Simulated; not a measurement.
Input of the run:

```
crystal:
  lattice:
    - [7.224317, 0.02165, -0.026738]
    - [0.013277, 4.418183, -0.011744]
    - [-0.027607, -0.0198, 7.532807]
  atoms:
    - { symbol: Na, position: [0.542321, 0.018225, 0.737899] }
    - { symbol: Na, position: [0.980294, 0.52531, 0.752108] }
    - { symbol: Na, position: [0.965209, 0.490026, 0.245333] }
    - { symbol: I, position: [0.177871, 0.98957, 0.484122] }
    - { symbol: I, position: [0.377196, 0.459585, 0.992774] }
    - { symbol: Br, position: [0.698256, 0.495468, 0.488782] }
    - { symbol: Br, position: [0.834341, 0.985192, 0.975904] }
kpoints:
  mp_grid: { grid: [3, 4, 3], shift: [0.5, 0.5, 0.5] }
magnetization:
  spin_polarized: false
scf:
  occupations: { method: fermi_dirac, width: 0.0144 }
  lower_state_search: "off"
  max_iter: 200
hamiltonian:
  pseudopotentials: { kind: paw }
  xc: { exchange: r2scan, correlation: pbe }
basis:
  ecutwfc: 500
  fft_grid_basis: typed
output:
  forces: true
  stress: true
  eigenvalues: true
  bader: true
  populations: true
  elf: true
  write_potential: true
  volumetric_format: npy
  dos:
    e_range: [-12, 8]
    de: 0.05
    projected: { site_lists: { Br: [Br], I: [I], Na: [Na] } }
checkpoint:
  read: saved_state
```

What Bader charges does it give?

The Bader charges are Na +0.88 e, I from −0.60 to −0.49 e and Br from −0.81 to −0.75 e. Summed over the cell, Na gives up most (2.7 e) and Br takes most (1.6 e).

The atoms aren't at rest in this cell (largest force 0.6 eV/Å), so the relaxed material can differ.

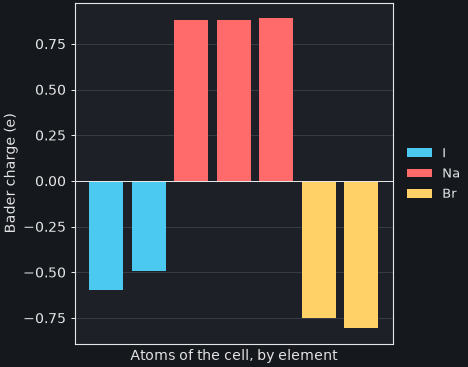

Bader charges of the atoms (positive: electrons lost).

The picture comes from a calculation with the program.

Run time: the run behind this (7 atoms in its input) took 2.5 min on one thread (processor not recorded). The program was a development build.
